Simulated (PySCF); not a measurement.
C6H7NO (SMILES COc1ccncc1)

```json
{"atom": "C", "x (Å)": "2.2546", "y (Å)": "-0.1412", "z (Å)": "0.1163"}
{"atom": "O", "x (Å)": "1.2118", "y (Å)": "0.7931", "z (Å)": "0.0288"}
{"atom": "C", "x (Å)": "-0.0501", "y (Å)": "0.3475", "z (Å)": "-0.0402"}
{"atom": "C", "x (Å)": "-1.0647", "y (Å)": "1.3113", "z (Å)": "-0.1118"}
{"atom": "C", "x (Å)": "-2.3823", "y (Å)": "0.8826", "z (Å)": "-0.1830"}
{"atom": "N", "x (Å)": "-2.7548", "y (Å)": "-0.3991", "z (Å)": "-0.1887"}
{"atom": "C", "x (Å)": "-1.7855", "y (Å)": "-1.3027", "z (Å)": "-0.1220"}
{"atom": "C", "x (Å)": "-0.4245", "y (Å)": "-1.0003", "z (Å)": "-0.0459"}
{"atom": "H", "x (Å)": "2.2893", "y (Å)": "-0.7989", "z (Å)": "-0.7694"}
{"atom": "H", "x (Å)": "3.1869", "y (Å)": "0.4343", "z (Å)": "0.1688"}
{"atom": "H", "x (Å)": "2.1676", "y (Å)": "-0.7657", "z (Å)": "1.0222"}
{"atom": "H", "x (Å)": "-0.8021", "y (Å)": "2.3704", "z (Å)": "-0.1095"}
{"atom": "H", "x (Å)": "-3.1879", "y (Å)": "1.6240", "z (Å)": "-0.2391"}
{"atom": "H", "x (Å)": "-2.0960", "y (Å)": "-2.3546", "z (Å)": "-0.1280"}
{"atom": "H", "x (Å)": "0.3068", "y (Å)": "-1.8070", "z (Å)": "0.0064"}
```

Geometry: PBE0-D3(BJ)/def2-SVP.

Computed with CAM-B3LYP/def2-SVPD, SCF density, gas phase (PySCF 2.14.0).

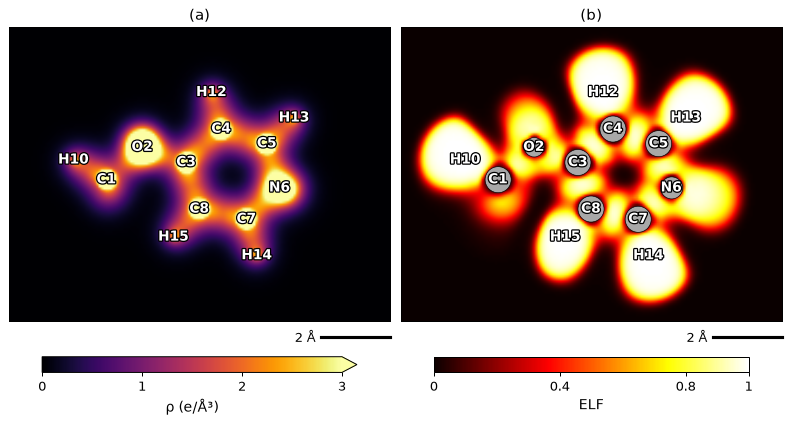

Figure 1. (a) total electron density; (b) electron localisation function on the plane of atoms N6, C5 and H13. Grey discs cover the atomic cores in the ELF map.

> What does the map show?

- The plane passes through C, O, N and H nuclei.
- C–N (1.33 Å): ρ at the midpoint is about 2.5 e/Å³; the ELF peaks at about 0.90 between the atoms, as expected for a covalent bond.
- C–O (1.34 Å): ρ is about 2.4 e/Å³ halfway; the ELF peaks at about 0.90 between the atoms (a polar covalent bond).
- C–C (1.39 Å): the density is about 2.1 e/Å³ at the midpoint; the ELF peaks at about 0.95 between the atoms; localised, covalent bonding.
- C–H (1.09 Å): ρ at the midpoint is about 2 e/Å³; the ELF climbs to about 1 towards the hydrogen, as it does in any bond to H: a covalent bond by its length.
- C–O (1.40 Å): ρ at the midpoint is about 2.1 e/Å³, with its minimum of 1.7 e/Å³ about 0.5 Å from C; the ELF peaks at about 0.90 between the atoms, as expected for a shared but strongly polarised pair.
- The ELF also peaks beside N6 and O2, away from the bonds: lone-pair regions.

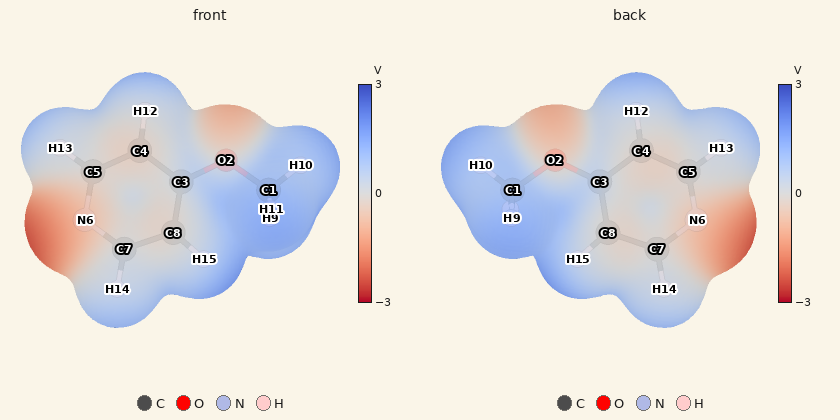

Figure 2. The molecular electrostatic potential painted on the density surface at 0.004 e/bohr³, seen from the front and from behind; red is negative and blue positive.

> Which sites attract a positive test charge, and which a negative one?

A positive charge is drawn to the negative regions and a negative charge to the positive ones. The most negative region (about −2.3 V) lies over N6, the most positive (about +1.7 V) over H15. N6 is a likely acceptor of a hydrogen bond.

> How polar is the molecule by this calculation?

Its dipole moment is 3.28 D.

Cost: the TDDFT CAM-B3LYP/def2-SVPD run behind this (15 atoms in its input) took 43 s (wall time) on one thread of Arm Neoverse V2, with a peak memory of 1 GiB. The host was shared, so the time is rough.
